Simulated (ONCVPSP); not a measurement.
# S: pseudopotential generation

- system: sulfur (S, Z = 16), core [Ne], reference valence 3s2 3p4, valence charge 6.
- method: ONCV potential, PW91, scalar-relativistic, made with ONCVPSP 4.0.1

### Input
```
# ATOM AND REFERENCE CONFIGURATION
# atsym  z   nc   nv     iexc    psfile
  S 16.00    3    2  -109134      upf
#
#   n    l    f
    1    0    2.00
    2    0    2.00
    2    1    6.00
    3    0    2.00
    3    1    4.00
#
# PSEUDOPOTENTIAL AND OPTIMIZATION
# lmax
    1
#
#   l,   rc,      ep,       ncon, nbas, qcut
    0    1.10    0.00    3    7    6.20
    1    1.10    0.00    4    7    7.80
#
# LOCAL POTENTIAL
# lloc, lpopt,  rc(5),   dvloc0
    0    5    1.10    0.00
#
# VANDERBILT-KLEINMAN-BYLANDER PROJECTORs
# l, nproj, debl
    0    0    2.00
    1    3    2.90
#
# MODEL CORE CHARGE
# icmod, fcfact, rcfact
    3    3.75    1.10
#
# LOG DERIVATIVE ANALYSIS
# epsh1, epsh2, depsh
   -2.00    5.00    0.02
#
# OUTPUT GRID
# rlmax, drl
    6.00    0.01
#
# TEST CONFIGURATIONS
# ncnf
    4
# nvcnf
#   n    l    f
    2
    3    0    2.00
    3    1    3.00
#
    2
    3    0    2.00
    3    1    2.00
#
    2
    3    0    2.00
    3    1    1.00
#
    2
    3    0    2.00
    3    1    3.50
#
```

Launched with:
```bash
oncvpsp.x < S.dat > S.out
```

### Output (extracts)
```
ONCVPSP  (Optimized Norm-Conservinng Vanderbilt PSeudopotential)
scalar-relativistic version 4.0.1

#   n    l    f        energy (Ha)
    1    0    2.00    -8.8451487E+01
    2    0    2.00    -7.7830325E+00
    2    1    6.00    -5.7588115E+00
    3    0    2.00    -6.3591274E-01
    3    1    4.00    -2.5927738E-01

Reference configufation results
  iterations    25
  all-electron total energy (Ha)   -3.99207502D+02

Begin loop to  construct optimized pseudo wave functions
and semi-local pseudopoentials for all angular momenta

Calculating optimized projector #   1

 for l=   0

    Fraction of norm inside rc  0.164150
    Optimizing pswf for qcut=   6.21 a_B^-1,  ecut=  19.28 Ha
    Residual kinetic energy error=  8.29D-04 Ha

    Energy error per electron        Cutoff
         Ha          eV             Ha
         0.01000     0.27211        8.61
         0.00100     0.02721       14.36
         0.00010     0.00272      109.64
         0.00001     0.00027      224.67

   Wellstate for l =  1  n =  5
     eigenvalue =   2.6407
     asymptotic potential =   3.1407
     half-point radius =  3.3094

   Wellstate for l =  1  n =  5
     eigenvalue =   5.5407
     asymptotic potential =   6.0407
     half-point radius =  2.3015

Calculating optimized projector #   1

 for l=   1

    Fraction of norm inside rc  0.104491
    Optimizing pswf for qcut=   7.80 a_B^-1,  ecut=  30.41 Ha
    Residual kinetic energy error=  3.21D-03 Ha

    Energy error per electron        Cutoff
         Ha          eV             Ha
         0.01000     0.27211       19.68
         0.00100     0.02721       86.10
         0.00010     0.00272      120.60
         0.00001     0.00027      169.52

Calculating optimized projector #   2

 for l=   1

    Fraction of norm inside rc  0.071098
    Optimizing pswf for qcut=   7.80 a_B^-1,  ecut=  30.41 Ha
    Residual kinetic energy error=  2.29D-02 Ha

    Energy error per electron        Cutoff
         Ha          eV             Ha
         0.01000     0.27211       41.06
         0.00100     0.02721      147.07
         0.00010     0.00272      173.64
         0.00001     0.00027      235.15

Calculating optimized projector #   3

 for l=   1

    Fraction of norm inside rc  0.089932
    Optimizing pswf for qcut=   7.80 a_B^-1,  ecut=  30.41 Ha
    Residual kinetic energy error=  1.40D-01 Ha

    Energy error per electron        Cutoff
         Ha          eV             Ha
         0.01000     0.27211       71.49
         0.00100     0.02721      210.45
         0.00010     0.00272      240.15
         0.00001     0.00027      359.91

Construct Vanderbilt / Kleinmman-Bylander projectors

B matrix Hermiticity error, ll=   1
   1   2   -1.1653E-04
   1   3   -3.0439E-04
   2   3   -1.4923E-04

  Orthonormal projector coefficients -1.0162E+02 -3.2081E+01 -3.9046E+00

Model core correction analysis
  based on d2Exc/dn_idn_j

d2excae - all-electron derivatives

   -3.532358D-02   -2.872995D-02
   -2.873086D-02   -2.670598D-02

d2excps - pseudofunction derivatives with no core correction

   -3.785877D-02   -3.029368D-02
   -3.029525D-02   -2.771721D-02

rms 2nd derivative error    1.756587E-03

rmatch, rhocmatch    0.9302    1.8437

Teter function model core charge with specified parameters

d2excps - pseudofunction derivatives with core correction

   -3.722920D-02   -2.974242D-02
   -2.974393D-02   -2.720449D-02

rms 2nd derivative error    1.217716E-03

Pseudoatom total energy  -10.113173

Diagnostic tests using Vanderbilt-Kleinman-Bylander pseudopotentials
  1 or more projectors used as specified by nproj input data

   l    rcore       rmatch      e in        delta e   norm test  slope test

   0   1.1064053   1.1399982  -0.6359127  -0.0000490   0.9999575   1.0001330

   1   1.1064053   1.1399982  -0.2592774   0.0000440   1.0001233   0.9999595
run_diag: lschvkbbe ERROR   2   2   1  60  2.64072262E+00  2.32665036E+00
   1   1.1064053   1.1399982   2.6407226  -0.3140723   1.4713825   1.9461711
run_diag: lschvkbbe ERROR   3   2   1  60  5.54072262E+00  4.93665035E+00
   1   1.1064053   1.1399982   5.5407226  -0.6040723   1.5888096   2.4429309

 Testing for bound ghosts
   n   l    E NL Schr. Eq   E Basis Diag.   E Cutoff

       1                       -5.728277    244.65  WARNING - GHOST(-)
   2   1       -0.259233       -0.146061    244.65

 Testing for highly-localized positive-energy ghosts
       l    <radius>/rc     E Basis Diag.   E Cutoff

       1        0.584288      105.054096    244.65  WARNING - GHOST(+)

Test configuration 0

   n   l     f        eae           eps        diff
   1   0  2.0000  -88.45148702
   2   0  2.0000   -7.78303251
   2   1  6.0000   -5.75881147
   3   0  2.0000   -0.63591274   -0.63596174   -4.90D-05
   3   1  4.0000   -0.25927738   -0.25923339    4.40D-05

    Total energies and differences
      AE_ref= -3.99207502D+02  AE_tst= -3.99207502D+02  dif=  0.00D+00
      PS_ref= -1.01131726D+01  PS_tst= -1.01131726D+01  dif=  5.33D-15
      PSP excitation error= -5.33D-15

Test configuration 1

   n   l     f        eae           eps        diff
   1   0  2.0000  -88.89243407
   2   0  2.0000   -8.21496741
   2   1  6.0000   -6.19170223
   3   0  2.0000   -1.01743293   -1.01736486    6.81D-05
   3   1  3.0000   -0.61930279   -0.61913568    1.67D-04

    Total energies and differences
      AE_ref= -3.99207502D+02  AE_tst= -3.98773123D+02  dif=  4.34D-01
      PS_ref= -1.01131726D+01  PS_tst= -9.67884926D+00  dif=  4.34D-01
      PSP excitation error=  5.54D-05

Test configuration 2

   n   l     f        eae           eps        diff
   1   0  2.0000  -89.42524213
   2   0  2.0000   -8.72945336
   2   1  6.0000   -6.70803892
   3   0  2.0000   -1.45020472   -1.44958561    6.19D-04
   3   1  2.0000   -1.03076676   -1.03002427    7.42D-04

    Total energies and differences
      AE_ref= -3.99207502D+02  AE_tst= -3.97951931D+02  dif=  1.26D+00
      PS_ref= -1.01131726D+01  PS_tst= -8.85799996D+00  dif=  1.26D+00
      PSP excitation error=  3.99D-04

Test configuration 3

   n   l     f        eae           eps        diff
   1   0  2.0000  -90.04111987
   2   0  2.0000   -9.31611833
   2   1  6.0000   -7.29759088
   3   0  2.0000   -1.92294172   -1.92091267    2.03D-03
   3   1  1.0000   -1.48335410   -1.48108514    2.27D-03

    Total energies and differences
      AE_ref= -3.99207502D+02  AE_tst= -3.96698030D+02  dif=  2.51D+00
      PS_ref= -1.01131726D+01  PS_tst= -7.60542319D+00  dif=  2.51D+00
      PSP excitation error=  1.72D-03

Test configuration 4

   n   l     f        eae           eps        diff
   1   0  2.0000  -88.65963568
   2   0  2.0000   -7.98772658
   2   1  6.0000   -5.96388131
   3   0  2.0000   -0.81928616   -0.81930571   -1.96D-05
   3   1  3.5000   -0.43197888   -0.43190140    7.75D-05

    Total energies and differences
      AE_ref= -3.99207502D+02  AE_tst= -3.99035361D+02  dif=  1.72D-01
      PS_ref= -1.01131726D+01  PS_tst= -9.94104771D+00  dif=  1.72D-01
      PSP excitation error=  1.60D-05
```

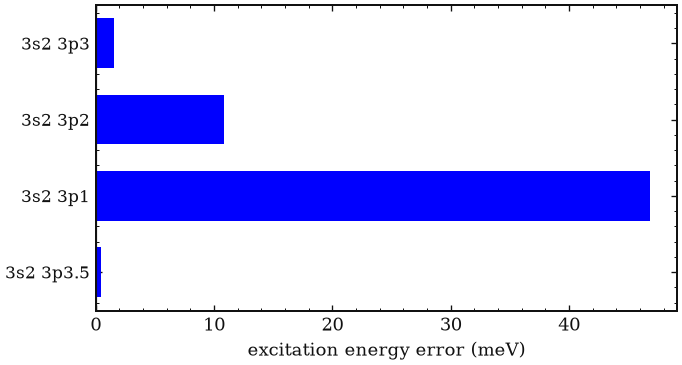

*Errors, all-electron minus pseudo, of the energies of valence configurations relative to the unpolarised reference 3s2 3p4.*

- Worst configuration: 3s2 3p1 (charge +3): the error is +47 meV on an all-electron energy of +68.29 eV relative to the reference, or 0.069 %.
- Errors in meV: 3s2 3p3: +1.5; 3s2 3p2: +11; 3s2 3p1: +47; 3s2 3p3.5: +0.4.
- Configurations within 10 meV and within 50 meV: 2 and 4 of 4. The potential isn't sound: its ghost test gives GHOST(-) flagged for p at -155.9 eV; no localised positive-energy state flagged (flags above 300 eV left out).

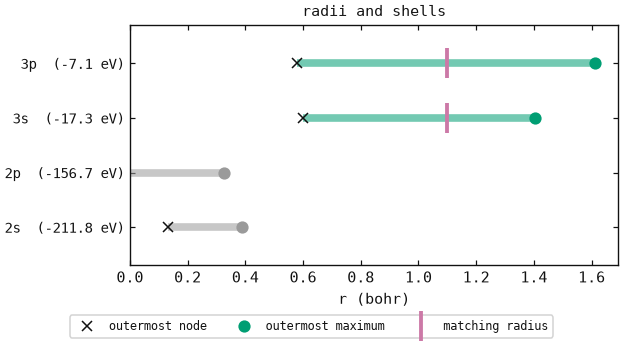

*Outer shells of the all-electron reference atom: each bar runs from the outermost node (or the nucleus) to the outermost maximum of u(r); the tick is the radius chosen for the pseudo-wave. Shells without a tick have no pseudo-wave of their own. Levels, nodes and maxima are from ld1.x, scalar-relativistic.*

- Radii against the shells: 3s: 1.10 bohr, between node and maximum; 3p: 1.10 bohr, between node and maximum.

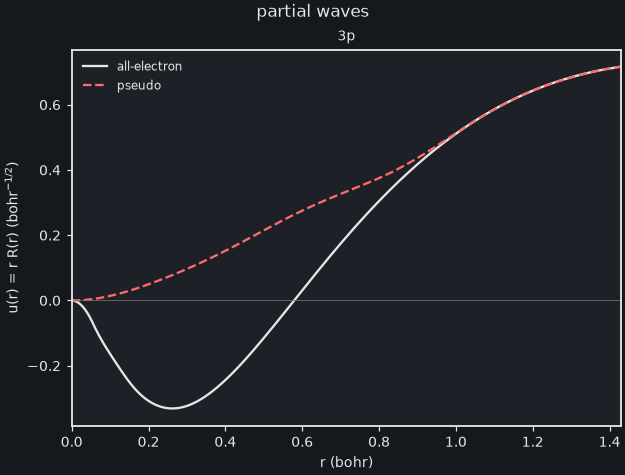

*Partial waves u(r) = r R(r), all-electron (solid) and pseudo (dashed). Reference configuration 3s2 3p4.*

- Matching radii: 3p at 1.10 bohr. The curves merge smoothly, so the plot gives these only roughly.
- Nodes of the pseudo-waves: 3p has no node.

### Key numbers

- outcome: generated, with a ghost state
- cutoffs needed: 86 Ha and 121 Ha (the cutoffs at which the residual kinetic energy of the hardest occupied pseudo-wave falls to 1 and 0.1 mHa per electron)
- ghost test: GHOST(-) flagged for p at -155.9 eV; no localised positive-energy state flagged (flags above 300 eV left out)
- largest excitation error: +47 meV (all-electron minus pseudo) for 3s2 3p1, out of 4 test configurations
- rms error of d²Exc/dni dnj: 1.76 mHa without and 1.22 mHa with the model core
- range over which the phases arctan(r R′/R) at the test radius agree within 0.05 rad (a looser test near the poles than one of phase shifts): s: up to about 2.4 Ha; p: over the whole range computed; d: not judged, local potential alone; f: not judged, local potential alone
- hardware: 1 CPU thread, shared host
- wall time: 3.3 s

### Remarks

The potential has a bound ghost state, so it can't be used as it stands.
